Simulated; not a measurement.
CdHg$_{3}$Se$_{4}$

```xyz
8
Lattice="6.2445 0.0000 0.0000 0.0000 6.2445 0.0000 0.0000 0.0000 6.2445" Properties=species:S:1:pos:R:3 pbc="T T T"
Cd    0.0000    0.0000    0.0000
Hg    3.1222    0.0000    3.1222
Hg    3.1222    3.1222    0.0000
Hg    0.0000    3.1222    3.1222
Se    4.6927    1.5518    1.5518
Se    4.6927    4.6927    4.6927
Se    1.5518    1.5518    4.6927
Se    1.5518    4.6927    1.5518
```

Space group P-43m; a structure generated by program, which may or may not match a known phase.

All numbers below come from DFT PBE, scalar-relativistic, plane waves, PAW.

In a PAW calculation such maps are meaningful between the atoms, not at the nuclei.

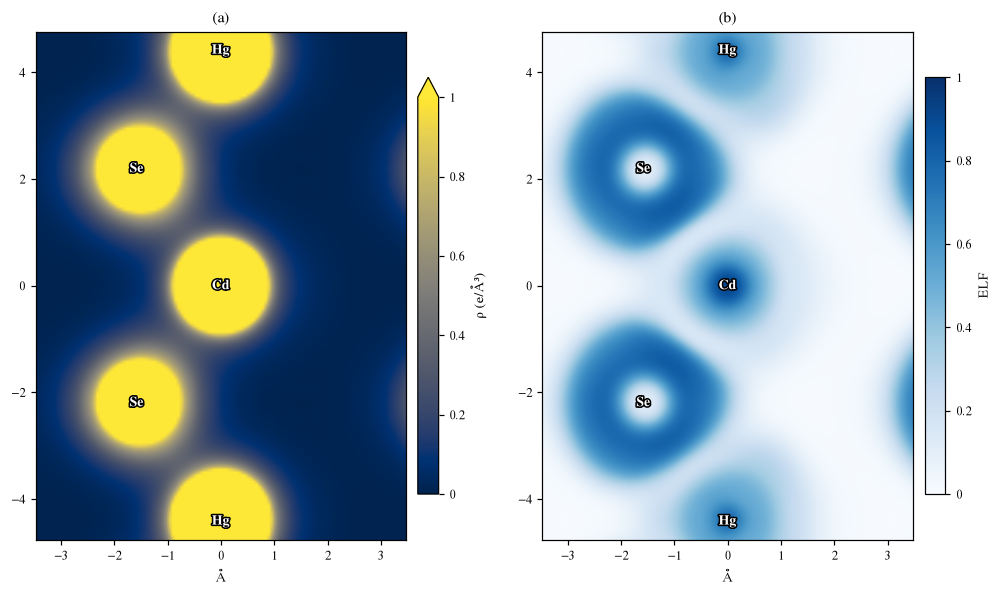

Figure 1. (a) valence charge density (pseudo); (b) ELF on the (11̄0) plane of the conventional cell.

Read the bonding off the picture.

- The section cuts through Cd, Hg and Se sites.
- Cd–Se (2.69 Å): ρ is about 0.36 e/Å³ halfway; the ELF is about 0.40 at the midpoint and 0.15 at its lowest between the atoms.
- Hg–Se (2.71 Å): ρ is about 0.38 e/Å³ halfway; the ELF is about 0.35 at the midpoint and 0.20 at its lowest between the atoms.
- The density dies away to nearly zero in the voids.
- The features right at Cd and Hg lie inside the PAW spheres, where the map follows smoothed inner orbitals and isn't to be read closely.

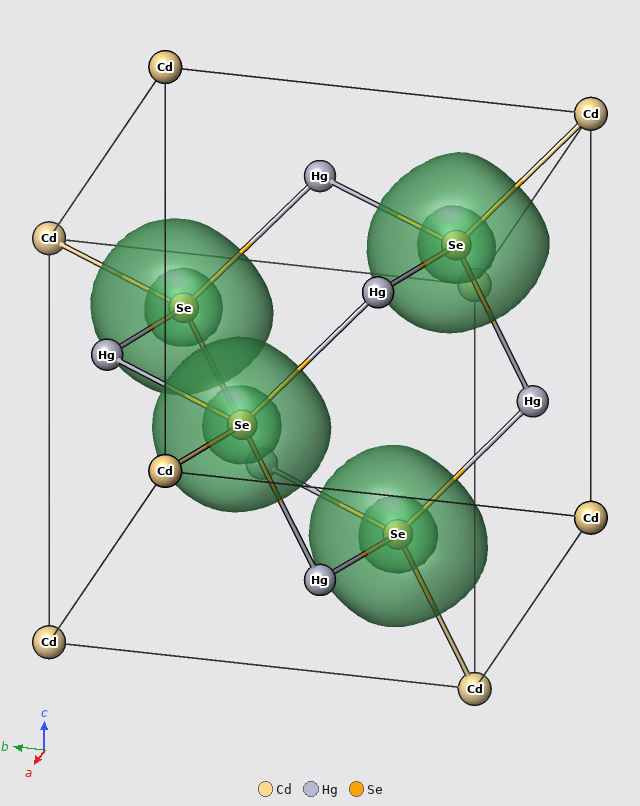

Figure 2. Isosurface of the electron localisation function at 0.65 (green), seen at an oblique angle. Only the valence region is drawn (cores and ρ < 0.01 e/Å³ removed). Sticks mark near contacts.

Where are the electrons localised?

At this value the surface marks out four regions wrapped around Se (the valence shell of each), counted in one cell of 8 atoms. Regions shared between cells count once.

How much charge does the calculation move between the atoms?

Electrons move from Cd and Hg towards Se. Bader charges: Cd +0.71, Hg +0.37 and Se −0.46 e.

Does the calculation give a band gap?

It is gapless in this calculation (a metal or semimetal).

The PBE single point behind this (8 atoms in its input) needed 4.8 min on one thread of Intel Xeon Platinum 8259CL (Skylake/Cascade Lake), with a peak memory of 1.3 GiB. The command was `dft run input.yaml --threads 1 --pin off --max-ram 2560MiB --backend cpu --events-out ev --progress --plain --runs-dir out`. The host was shared with other jobs. The program was a development build.
